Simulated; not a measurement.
CH$_{5}$NO$_{2}$Si

```xyz
10

N     1.2095    1.3112    0.3866
Si    0.3220   -0.0860    0.8634
C    -0.8664   -0.8813   -0.4379
O    -1.5200   -1.8649   -0.1969
O    -0.9153   -0.2616   -1.6287
H     0.7229    2.1907    0.2532
H     1.9653    1.2184   -0.2831
H     1.2746   -1.1769    1.2125
H    -0.5634    0.2627    2.0097
H    -1.5462   -0.7636   -2.1756
```

Level of theory: RKS PBE0-D4/def2-SVP.

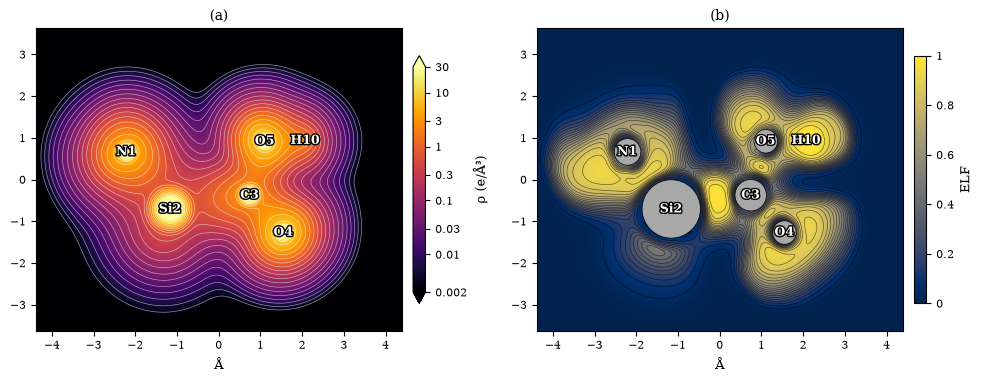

Figure 1. (a) total electron density; (b) electron localisation function on the plane of atoms C3, O5 and H10. Grey discs cover the atomic cores in the ELF map.

> Interpret the plot.

- The plane passes through N, Si, C, O and H nuclei.
- C–O (1.21 Å): ρ is about 3.4 e/Å³ halfway; the ELF peaks at about 0.85 between the atoms: a short, multiple covalent bond.
- Si–N (1.72 Å): ρ at the midpoint is about 1.1 e/Å³; the ELF peaks at about 0.90 between the atoms: a polar covalent bond.
- C–Si (1.93 Å): ρ at the midpoint is about 0.91 e/Å³; the ELF peaks at about 1 between the atoms; a shared electron pair.
- O–H (0.97 Å): the density is about 3.6 e/Å³ at the midpoint; the ELF climbs to about 1 towards the hydrogen, as it does in any bond to H; a covalent bond by its length.
- C–O (1.34 Å): the density is about 2.5 e/Å³ at the midpoint; the ELF peaks at about 0.90 between the atoms (a shared but strongly polarised pair).
- The ELF also peaks beside O4, N1 and O5, away from the bonds: lone-pair regions.

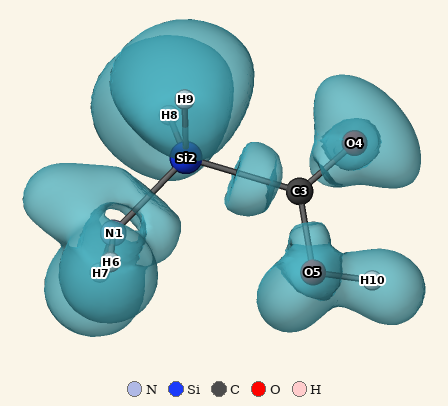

Figure 2. Isosurface of the electron localisation function at 0.75 (cyan), seen across its widest extent. Only the valence region is drawn (cores and ρ < 0.01 e/Å³ removed).

> Describe the localisation domains.

The ELF exceeds this value in one region between bonded C–Si atoms (shared pairs), two regions around hydrogen nuclei, one region on O in which the atom's valence shell and bonds are merged, one joined region spread over several atoms (H, N), in which their bonds and any lone pairs are merged and one joined region spread over several atoms (H, O), in which their bonds and any lone pairs are merged.

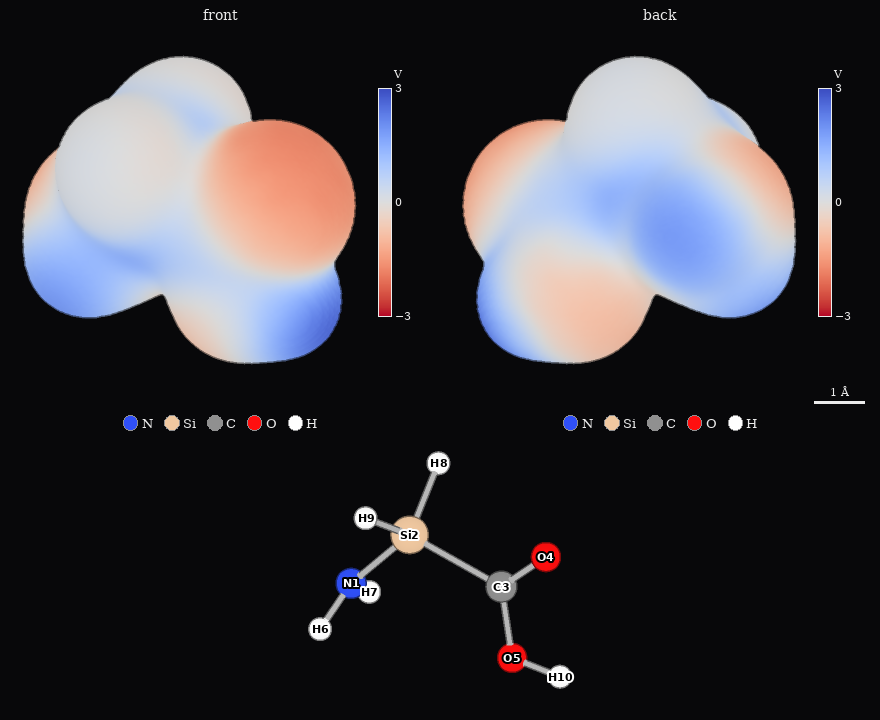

Figure 3. The electrostatic potential painted on the density surface at 0.002 e/bohr³, seen from the front and from behind; the colour scale runs from red (negative) to blue (positive). The bare structure is drawn below in the same view.

> Which sites attract a positive test charge, and which a negative one?

A positive charge is drawn to the negative regions and a negative charge to the positive ones. The most negative region (about −1.7 V) lies over O4, the most positive (about +2.5 V) over H10. O4 is a likely acceptor of a hydrogen bond.

Run time: the PBE0-D4/def2-SVP relaxation behind this (10 atoms in its input) took 24 s of wall time on 2 threads of Arm Neoverse V1, with a peak memory of 0.2 GiB. Launch command: `dft run input.yaml --threads 2 --pin off --max-ram 3072MiB --backend cpu --events-out ev --progress --plain --runs-dir out`. The host was shared with other jobs. The program was a development build.
